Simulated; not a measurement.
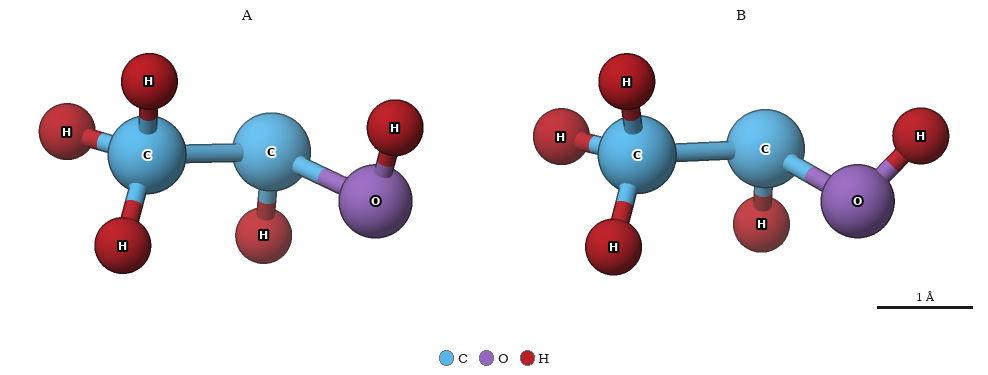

Two geometries of C2H5O (charge −1), drawn at one scale. One is the start of a relaxation, the other its converged end. The picture is a ball-and-stick view, seen from a free direction.

Method: RKS PBE0-D4/def2-mTZVP. Settings: no spin polarisation; force threshold 0.015 eV/Å; at most 40 steps.

### Which of the two is the end point?

Structure B is the relaxed one. The run was meant to prepare an end point of a later path (torsion) calculation, from a guessed geometry; whether the relaxed structure still is that end point isn't judged here. The largest move after the best rigid fit is that of an H atom, 0.46 Å. By element the largest moves are H 0.46 Å, O 0.23 Å, C 0.14 Å. Among the contacts that change: C–O 1.537 → 1.505 Å, C–C 1.544 → 1.515 Å, C–H 1.133 → 1.116 Å, C–H 1.114 → 1.123 Å. Among the angles between lasting bonds that change: O–C–H 100.0° → 103.3°, C–C–H 110.3° → 112.4°. Among other motions, groups turn about C–O by about 50°. After 8 accepted moves (9 points after the start) the energy has fallen by 2.41 kcal/mol. The largest force component goes from 0.63 to 0.0024 eV/Å. The line search rejected the trial step at point 4 of the run, counted from 0. Cost: 23 s on 1 thread of Arm Neoverse V1, with other jobs on the host, peak memory 0.13 GiB.

Limits of the set-up: the basis has no diffuse functions, which an anion needs.
